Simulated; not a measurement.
Consider TaH2Br3.

```
Ta H Br
1.0
     6.41141    0.00000    0.00000
    -3.20571    5.55244    0.00000
     0.00000    0.00000    3.43105
Ta H Br
1 2 3
Direct
  0.00000 0.00000 0.00000
  0.66667 0.33333 0.00000
  0.33333 0.66667 0.00000
  0.00000 0.50000 0.00000
  0.50000 0.00000 0.00000
  0.50000 0.50000 0.00000
```

Space group P6/mmm; a structure generated by program, which may or may not match a known phase; spin-polarised.

The calculation used DFT PBE, scalar-relativistic, plane waves, PAW.

Q: What can the converged valence pseudo-density, electron localisation function and spin density tell about the bonding?

A: Br–H (1.85 Å): ρ at the midpoint is about 0.82 e/Å³; the ELF climbs to about 0.95 towards the hydrogen, as it does in any bond to H.
Ta–Br (3.21 Å): the density is about 0.16 e/Å³ at the midpoint; the ELF is about 0.35 at the midpoint.
The largest spin moments sit on Ta: +1.8 μB in one cell of 6 atoms: parallel main moments, as they must be, since the calculation's own cell holds one magnetic site. The cell of the calculation (6 atoms) carries 2.5 μB of net spin moment.
Bader's partition of the density gives Ta +0.80, H +0.18 and Br −0.39 e.

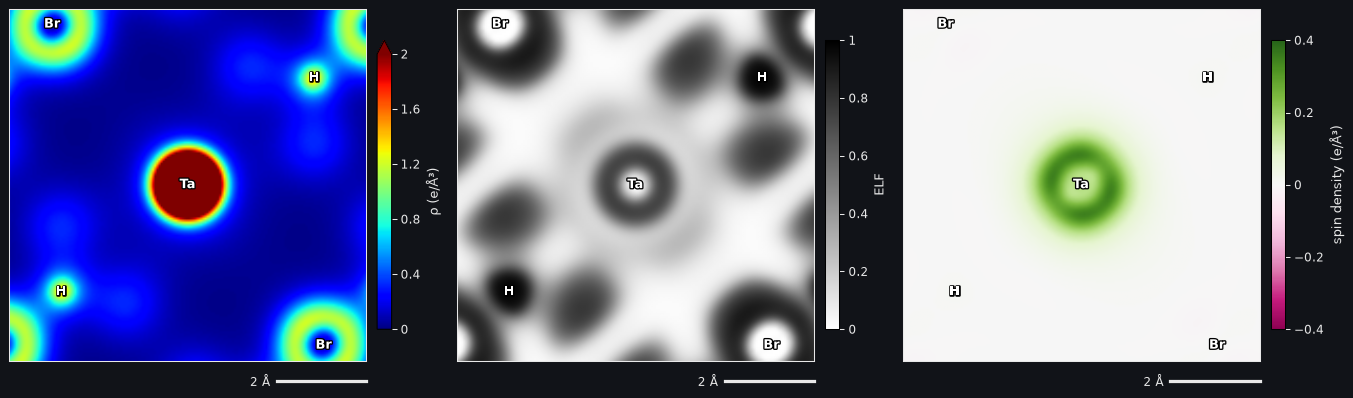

Computed valence pseudo-density, electron localisation function and spin density on the (111) plane of the conventional cell, in this order. 

The density is the valence pseudo-density of a PAW calculation; it isn't the true density close to the nuclei.

Time and hardware: the run behind this (6 atoms in its input, 2 SCF iterations) needed 90 s (wall time) on one thread of Arm Neoverse V2, with a peak memory of 0.68 GiB. Launch command: `dft run input.yaml --threads 1 --pin off --max-ram 2560MiB --backend cpu --events-out ev --progress --plain --runs-dir out`. The host was shared, and the program was a development build.
